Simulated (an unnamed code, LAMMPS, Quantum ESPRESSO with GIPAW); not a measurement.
# Melt-quench, DFT and GIPAW on a model thiophosphate glass, part 2 of 3

LAMMPS, the unnamed code and Quantum ESPRESSO with GIPAW; PBE.

So far. Step 1 (Melt and quench): After the quench: O replaced by S; the volume is scaled by 1.85.

## 2. Relaxing the model (continued)

Level of this step: DFT, PBE-D3(BJ), plane waves, PAW, scalar-relativistic, relaxation; PAW set soft_1 (unnamed code).

The steps of the relaxation (22 of 60):

```tsv
step	energy less that of the first step (eV)	largest force component (eV/Å)	pressure (GPa)	volume (Å³)
1	0.0000	5.7129	10.96	665.32
4	-9.7469	0.5737	-0.55	678.33
7	-11.2931	0.2992	-0.42	645.18
9	-11.6539	0.2501	-0.03	633.47
12	-11.9870	0.1387	-0.07	625.74
15	-12.2896	0.1581	-0.11	620.11
18	-12.5741	0.1629	-0.05	614.91
21	-12.8290	0.1269	-0.06	607.07
23	-12.9585	0.1746	0.00	604.19
26	-13.1792	0.1532	-0.06	608.78
29	-13.4982	0.2155	-0.03	605.95
32	-13.5598	0.5362	0.36	596.13
35	-13.6290	0.0435	-0.01	602.21
38	-13.6413	0.0602	-0.03	602.69
40	-13.6642	0.1604	-0.06	603.55
43	-13.7017	0.3557	0.31	604.07
46	-13.7628	0.1959	-0.01	608.81
49	-13.8975	0.4479	0.34	599.00
52	-14.0925	0.6755	-0.06	595.14
54	-14.2309	0.1930	-0.06	593.57
57	-14.3198	0.1255	0.04	590.78
60*	-14.3402	0.0385	0.03	590.93
```

Relaxation steps marked * repeat the geometry before them on a plane-wave basis chosen anew for their cell, so energy and pressure can jump there. Other such steps can lie between the rows shown. Relaxation steps 43, 58 were tried and not accepted.

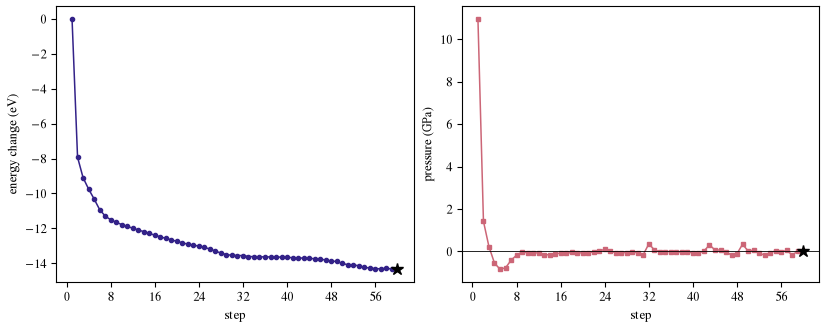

Energy and pressure along the relaxation. Stars mark steps on a basis chosen anew.

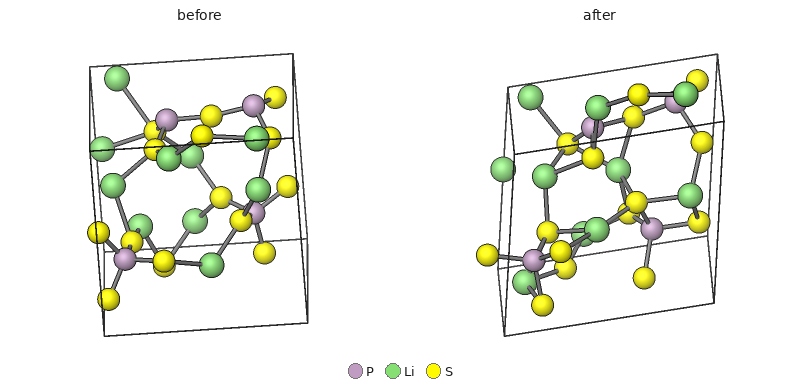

The structure before and after the relaxation, drawn at the same scale. Bonds to atoms that aren't drawn are left out.

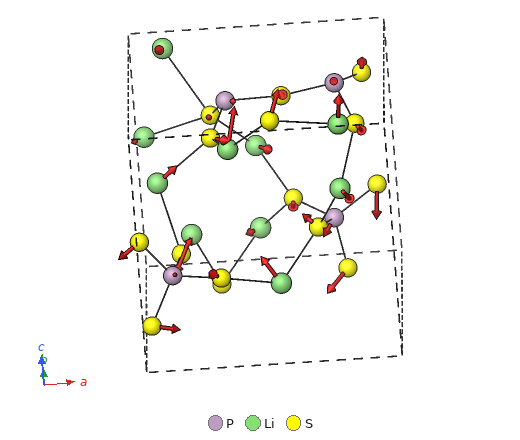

Displacements in the relaxation, scaled, measured against the changing cell; the longest in the cell stands for 2.35 Å.

```tsv
cell as run	before	after	change
a (Å)	8.730	9.140	+4.7 %
b (Å)	8.730	7.675	-12.1 %
c (Å)	8.730	8.703	-0.3 %
α (°)	90.00	94.39	+4.9 %
β (°)	90.00	76.50	-15.0 %
γ (°)	90.00	94.25	+4.7 %
volume (Å³/atom)	22.94	20.38	-11.2 %
```

The atoms that moved most (Å, as changes of fractional coordinates times the final cell):

```tsv
atom	dx	dy	dz	length
Li6	-0.924	-1.607	-1.440	2.347
Li13	0.486	0.856	1.938	2.174
S28	-1.088	-1.373	-0.704	1.888
Li5	0.505	1.249	-1.304	1.875
S17	-0.164	-0.178	-1.841	1.856
Li14	0.151	-0.350	1.693	1.736
Li10	-0.869	0.272	1.332	1.614
S23	0.511	0.610	1.354	1.570
```

Final coordinates:

```xyz
29
Lattice="9.0761 -0.2919 1.0433 -0.2919 7.6635 -0.2951 1.0433 -0.2951 8.6352" Properties=species:S:1:pos:R:3 pbc="T T T"
P     4.3263    4.5959    7.4435
P     6.5239    4.4006    2.5932
P     7.9527    5.0713    8.1744
P     1.4763    1.1193    2.9598
Li    8.3135    3.0238    4.6638
Li    0.9602    3.3079    0.9783
Li    0.2955    6.7341    4.7836
Li    2.1511    3.5797    5.7581
Li    3.5102    7.1716    1.3117
Li    4.2498    1.8573    3.8798
Li    5.2426    5.6753    4.8843
Li    1.7246    6.1589    8.3394
Li    4.6924    2.2831    9.4019
Li    8.5649   -0.1976   10.8907
S     8.8808    6.9332    8.2651
S     8.9679    4.1188    6.6270
S     8.5504    4.7336    2.6181
S    -0.4787    0.8492    3.4749
S     1.7038    0.9953    0.8911
S     4.2908    2.6374    6.9095
S     2.6978   -0.2182    3.8979
S     5.9832    3.4488    4.3180
S     6.5158    1.0395   10.4509
S     5.5323    6.1844    2.5940
S     2.1139    3.0361    3.3760
S     3.1725    5.7559    6.2263
S     2.6795    4.9867    0.7534
S     6.0707    3.1427    0.8852
S     6.0700    5.8254    7.2522
```

## 3. Field gradients

Quadrupolar couplings follow from the ground-state density, with its shape near the nuclei restored by PAW, so they come from a single point.

This step: DFT, PBE, plane waves, PAW, scalar-relativistic, field gradients; PAW set soft_1, on the relaxed atoms.

Contents of input.yaml:

```yaml
crystal:
  lattice:
    - [9.07605514, -0.29189001, 1.0433476]
    - [-0.29189001, 7.66350897, -0.29506475]
    - [1.0433476, -0.29506475, 8.63516124]
  atoms:
    - { symbol: P, position: [0.40142729, 0.64717128, 0.83561468] }
    - { symbol: P, position: [0.71139353, 0.61038576, 0.23521428] }
[... 21 atom lines left out ...]
    - { symbol: S, position: [0.60715953, 0.83996069, 0.2557381] }
    - { symbol: S, position: [0.20259206, 0.41855746, 0.38078431] }
    - { symbol: S, position: [0.29301729, 0.78967397, 0.71261715] }
    - { symbol: S, position: [0.30825817, 0.66524764, 0.07273347] }
    - { symbol: S, position: [0.67886172, 0.43730495, 0.03543085] }
    - { symbol: S, position: [0.60360891, 0.81374046, 0.79472254] }
  symmetry: { detect: false }
kpoints:
  mp_grid: { grid: [2, 2, 2] }
scf:
  occupations: { method: fixed }
hamiltonian:
  xc: pbe
  pseudopotentials: { kind: paw, frozen_core: stored, paw: { folder: soft_1 } }
output:
  forces: true
  stress: true
  efg: { quadrupole_moments_barn: { Li: -0.0401, S: -0.0694 } }
  write_density: true
  write_potential: true
  elf: true
  volumetric_format: npy
```

Run with:

```
$ dft run input.yaml --threads 4 --pin off --max-ram 14336MiB --backend cpu --events-out ev --progress --plain --runs-dir out
```

Numbers of over 12 decimals in the logs are rounded to 6 here.

Log:

```text
[... set-up, SCF cycles and energies left out ...]
--- PAW observables at the nuclei: V_zz in 10²¹ V/m², potentials from the cell's mean, atoms counted from 1 ---
  atom   1  P  V_zz =    +2.235921   η = 0.2353   by run symmetry: not_imposed
            electrostatic potential = -1486.604304 V   contact ρ = none
  atom   2  P  V_zz =    +1.423755   η = 0.6589   by run symmetry: not_imposed
            electrostatic potential = -1486.891129 V   contact ρ = none
  atom   3  P  V_zz =    -8.996074   η = 0.5833   by run symmetry: not_imposed
            electrostatic potential = -1488.227898 V   contact ρ = none
  atom   4  P  V_zz =    -1.209258   η = 0.8614   by run symmetry: not_imposed
            electrostatic potential = -1486.599862 V   contact ρ = none
  atom   5  Li V_zz =    +0.060251   η = 0.6444   by run symmetry: not_imposed   C_q = -0.0584 MHz
            electrostatic potential = -165.668951 V   contact ρ = none
  atom   6  Li V_zz =    -0.169952   η = 0.8984   by run symmetry: not_imposed   C_q = +0.1648 MHz
            electrostatic potential = -165.170740 V   contact ρ = none
  atom   7  Li V_zz =    -0.096227   η = 0.9489   by run symmetry: not_imposed   C_q = +0.0933 MHz
            electrostatic potential = -165.278121 V   contact ρ = none
  atom   8  Li V_zz =    +0.133636   η = 0.4326   by run symmetry: not_imposed   C_q = -0.1296 MHz
            electrostatic potential = -165.302101 V   contact ρ = none
  atom   9  Li V_zz =    -0.091433   η = 0.3176   by run symmetry: not_imposed   C_q = +0.0887 MHz
            electrostatic potential = -165.274747 V   contact ρ = none
  atom  10  Li V_zz =    +0.125103   η = 0.7102   by run symmetry: not_imposed   C_q = -0.1213 MHz
            electrostatic potential = -165.469911 V   contact ρ = none
  atom  11  Li V_zz =    +0.114566   η = 0.6591   by run symmetry: not_imposed   C_q = -0.1111 MHz
            electrostatic potential = -165.484513 V   contact ρ = none
  atom  12  Li V_zz =    -0.089732   η = 0.4806   by run symmetry: not_imposed   C_q = +0.0870 MHz
            electrostatic potential = -165.341333 V   contact ρ = none
  atom  13  Li V_zz =    +0.085591   η = 0.4241   by run symmetry: not_imposed   C_q = -0.0830 MHz
            electrostatic potential = -165.405874 V   contact ρ = none
  atom  14  Li V_zz =    -0.086924   η = 0.9741   by run symmetry: not_imposed   C_q = +0.0843 MHz
            electrostatic potential = -165.764983 V   contact ρ = none
  atom  15  S  V_zz =   +17.297113   η = 0.2014   by run symmetry: not_imposed   C_q = -29.0260 MHz
            electrostatic potential = -1629.837858 V   contact ρ = none
  atom  16  S  V_zz =   +16.865168   η = 0.2113   by run symmetry: not_imposed   C_q = -28.3012 MHz
            electrostatic potential = -1629.972143 V   contact ρ = none
  atom  17  S  V_zz =   +18.503809   η = 0.1484   by run symmetry: not_imposed   C_q = -31.0510 MHz
            electrostatic potential = -1629.531607 V   contact ρ = none
  atom  18  S  V_zz =   +18.647144   η = 0.1722   by run symmetry: not_imposed   C_q = -31.2915 MHz
            electrostatic potential = -1629.533357 V   contact ρ = none
  atom  19  S  V_zz =   +17.647689   η = 0.1502   by run symmetry: not_imposed   C_q = -29.6143 MHz
            electrostatic potential = -1629.344062 V   contact ρ = none
  atom  20  S  V_zz =   +18.980045   η = 0.1908   by run symmetry: not_imposed   C_q = -31.8501 MHz
            electrostatic potential = -1629.372329 V   contact ρ = none
  atom  21  S  V_zz =   +18.182576   η = 0.1595   by run symmetry: not_imposed   C_q = -30.5119 MHz
            electrostatic potential = -1629.492983 V   contact ρ = none
  atom  22  S  V_zz =   +19.315034   η = 0.0447   by run symmetry: not_imposed   C_q = -32.4123 MHz
            electrostatic potential = -1629.673982 V   contact ρ = none
  atom  23  S  V_zz =   +23.487680   η = 0.0877   by run symmetry: not_imposed   C_q = -39.4143 MHz
            electrostatic potential = -1629.679302 V   contact ρ = none
  atom  24  S  V_zz =   +19.692156   η = 0.1418   by run symmetry: not_imposed   C_q = -33.0451 MHz
            electrostatic potential = -1629.660820 V   contact ρ = none
  atom  25  S  V_zz =   +17.397802   η = 0.1065   by run symmetry: not_imposed   C_q = -29.1950 MHz
            electrostatic potential = -1629.448840 V   contact ρ = none
  atom  26  S  V_zz =   +17.937333   η = 0.1491   by run symmetry: not_imposed   C_q = -30.1004 MHz
            electrostatic potential = -1629.425343 V   contact ρ = none
  atom  27  S  V_zz =   +17.950046   η = 0.0546   by run symmetry: not_imposed   C_q = -30.1217 MHz
            electrostatic potential = -1629.399575 V   contact ρ = none
  atom  28  S  V_zz =   -25.046427   η = 0.5922   by run symmetry: not_imposed   C_q = +42.0300 MHz
            electrostatic potential = -1628.186964 V   contact ρ = none
  atom  29  S  V_zz =   -17.820866   η = 0.8087   by run symmetry: not_imposed   C_q = +29.9049 MHz
            electrostatic potential = -1628.594783 V   contact ρ = none
--- Band table (eV; the first three rows and the last of 8) ---
[...]
```

Elapsed: 15 s, on 4 threads of Arm Neoverse V1, shared host; peak memory 1.5 GiB.

The largest coupling is 42.0 MHz, on S28 (non-bridging P-S, homopolar bond).

## 4. The SCF step for GIPAW

gipaw.x reads the ground state of pw.x, so the SCF is repeated there with files that carry the core reconstruction and a tight threshold.

A patched development version of Quantum ESPRESSO. The PAW files were made with ld1.x from the pslibrary 1.0.0 recipes, with GIPAW reconstruction switched on.

Contents of run_scf.py:

```
from ase import Atoms
from ase.calculators.espresso import Espresso, EspressoProfile

atoms = Atoms(
    ['P', 'P', 'P', 'P', 'Li', 'Li', 'Li', 'Li', 'Li', 'Li', 'Li', 'Li', 'Li', 'Li', 'S', 'S', 'S', 'S', 'S', 'S', 'S', 'S', 'S', 'S', 'S', 'S', 'S', 'S', 'S'],
    cell=[
        [9.07605514, -0.29189001, 1.04334760],
        [-0.29189001, 7.66350897, -0.29506475],
        [1.04334760, -0.29506475, 8.63516124],
    ],
    scaled_positions=[
        [0.40142729, 0.64717128, 0.83561468],
        [0.71139353, 0.61038576, 0.23521428],
        [0.79899825, 0.72585949, 0.87490565],
        [0.12967789, 0.16380300, 0.33268720],
        [0.87867391, 0.44533461, 0.44914907],
        [0.10667991, 0.44014874, 0.11543787],
        [-0.00576302, 0.90105030, 0.58545188],
        [0.17690963, 0.49936171, 0.66251224],
        [0.40187641, 0.95635920, 0.13602231],
        [0.43031578, 0.27440702, 0.40668625],
        [0.54219617, 0.78149221, 0.52682651],
        [0.10431045, 0.84544922, 0.98203402],
        [0.40749998, 0.35393241, 1.05165104],
        [0.81138035, 0.04997181, 1.16488018],
        [0.90855743, 0.97321478, 0.88062467],
        [0.92968284, 0.59887300, 0.67557251],
        [0.93895489, 0.66161874, 0.21235298],
        [-0.09687224, 0.12323423, 0.41833216],
        [0.18234650, 0.14012684, 0.08595505],
        [0.39727106, 0.38875611, 0.76544590],
        [0.24872432, -0.00278529, 0.42124577],
        [0.62427295, 0.49080362, 0.44139547],
        [0.59272705, 0.20232502, 1.14556894],
        [0.60715953, 0.83996069, 0.25573810],
        [0.20259206, 0.41855746, 0.38078431],
        [0.29301729, 0.78967397, 0.71261715],
        [0.30825817, 0.66524764, 0.07273347],
        [0.67886172, 0.43730495, 0.03543085],
        [0.60360891, 0.81374046, 0.79472254],
    ],
    pbc=True,
)
atoms.calc = Espresso(
    profile=EspressoProfile(command='mpirun -np 4 pw.x -nk 2', pseudo_dir='./'),
    pseudopotentials={
        'P': 'P.pbe-n-kjpaw_psl.1.0.0-gipaw.UPF',
        'Li': 'Li.pbe-sl-kjpaw_psl.1.0.0-gipaw.UPF',
        'S': 'S.pbe-n-kjpaw_psl.1.0.0-gipaw.UPF',
    },
    input_data={
        'control': {'calculation': 'scf', 'prefix': 'x', 'outdir': './tmp/'},
        'system': {'ecutwfc': 50, 'ecutrho': 330, 'nbnd': 70, 'nosym': True},
        'electrons': {'conv_thr': 1.0e-09, 'mixing_beta': 0.7, 'electron_maxstep': 100},
    },
    kpts=(2, 2, 2),
    koffset=(1, 1, 1),
)
print('energy', atoms.get_potential_energy(), 'eV')
```

Run with:

```
$ python run_scf.py
```

Log:

```text
Warning: card &CELL ignored
Warning: card &FCP ignored
Warning: card &RISM ignored

     bravais-lattice index     =            0
     lattice parameter (alat)  =      17.2730  a.u.
     unit-cell volume          =    3987.7611 (a.u.)^3
     number of atoms/cell      =           29
     number of atomic types    =            3
     number of electrons       =       140.00
     number of Kohn-Sham states=           70
     kinetic-energy cutoff     =      50.0000  Ry
     charge density cutoff     =     330.0000  Ry
     scf convergence threshold =      1.0E-09
     mixing beta               =       0.7000
     number of iterations used =            8  plain     mixing
     Exchange-correlation= SLA-PW-PBX-PBC
                           (   1   4   3   4   0   0   0)
[...]
P                 5.00    30.97376     P ( 1.00)
     Li                3.00     6.94000     Li( 1.00)
     S                 6.00    32.06000     S ( 1.00)

     No symmetry found
[...]
number of k points=     4
[...]
Dense  grid:   403691 G-vectors     FFT dimensions: ( 100,  90,  96)

     Smooth grid:   190459 G-vectors     FFT dimensions: (  80,  72,  75)

     Initial potential from superposition of free atoms

     starting charge     139.9528, renormalised to     140.0000
     Starting wfcs are  126 randomized atomic wfcs

     Self-consistent Calculation

     iteration #  1     ecut=    50.00 Ry     beta= 0.70
     Davidson diagonalization with overlap
     ethr =  1.00E-02,  avg # of iterations =  2.0

     Threshold (ethr) on eigenvalues was too large:
     Diagonalizing with lowered threshold

     Davidson diagonalization with overlap
     ethr =  9.64E-04,  avg # of iterations =  2.0

     total energy              =   -1368.08047027 Ry
     estimated scf accuracy    <       1.26817412 Ry

     iteration #  2     ecut=    50.00 Ry     beta= 0.70
     Davidson diagonalization with overlap
     ethr =  9.06E-04,  avg # of iterations =  5.0

     total energy              =   -1368.28573019 Ry
     estimated scf accuracy    <       1.49682582 Ry

     iteration #  3     ecut=    50.00 Ry     beta= 0.70
     Davidson diagonalization with overlap
     ethr =  9.06E-04,  avg # of iterations =  3.0

     total energy              =   -1368.58859080 Ry
     estimated scf accuracy    <       0.05195520 Ry

     iteration #  4     ecut=    50.00 Ry     beta= 0.70
     Davidson diagonalization with overlap
     ethr =  3.71E-05,  avg # of iterations =  6.2

     total energy              =   -1368.62505631 Ry
     estimated scf accuracy    <       0.03169194 Ry

     iteration #  5     ecut=    50.00 Ry     beta= 0.70
     Davidson diagonalization with overlap
     ethr =  2.26E-05,  avg # of iterations =  2.8

     total energy              =   -1368.62834227 Ry
     estimated scf accuracy    <       0.00717564 Ry

     iteration #  6     ecut=    50.00 Ry     beta= 0.70
[...]
total energy              =   -1368.63114115 Ry
     estimated scf accuracy    <       0.00058167 Ry

[...]
total energy              =   -1368.63188315 Ry
[...]
iteration # 15     ecut=    50.00 Ry     beta= 0.70
     Davidson diagonalization with overlap
     ethr =  8.80E-12,  avg # of iterations =  5.8

     total energy              =   -1368.63188314 Ry
     estimated scf accuracy    <       0.00000007 Ry

     iteration # 16     ecut=    50.00 Ry     beta= 0.70
     Davidson diagonalization with overlap
     ethr =  8.80E-12,  avg # of iterations =  3.0

     total energy              =   -1368.63188314 Ry
     estimated scf accuracy    <          7.3E-09 Ry

     iteration # 17     ecut=    50.00 Ry     beta= 0.70
     Davidson diagonalization with overlap
     ethr =  5.18E-12,  avg # of iterations =  4.2

     End of self-consistent calculation
     [one-electron energies left out]

!    total energy              =   -1368.63188314 Ry
     total all-electron energy =    -14864.802474 Ry
     estimated scf accuracy    <          4.5E-10 Ry

     The total energy is the sum of the following terms:
     one-electron contribution =    -178.01817060 Ry
     hartree contribution      =     130.47695788 Ry
     xc contribution           =    -131.19553470 Ry
     ewald contribution        =    -330.80435300 Ry
     one-center paw contrib.   =    -859.09078272 Ry

     convergence has been achieved in  17 iterations
[...]
JOB DONE.
```

Hardware: 4 MPI ranks.

(Part 2 of 3 ends here.)

[Banner, clock, file and message-heading lines were taken out of the pw.x and gipaw.x logs.]

[Logs are printed without paths, hosts, clocks, repeated set-up lines and the standing remarks that a program may print on its own settings, such as how far it seeks lower states.]

[Hosts, paths, dates, database ids (printed as entryN), source tags and the programs' standing remarks are cut or masked in the printed files.]

[Where a shifted k mesh is named, it is that of the shielding runs; field gradients and relaxations by the unnamed code can have run on the unshifted mesh.]

[This study's Quantum ESPRESSO runs used a patched development version (8.0dev).]
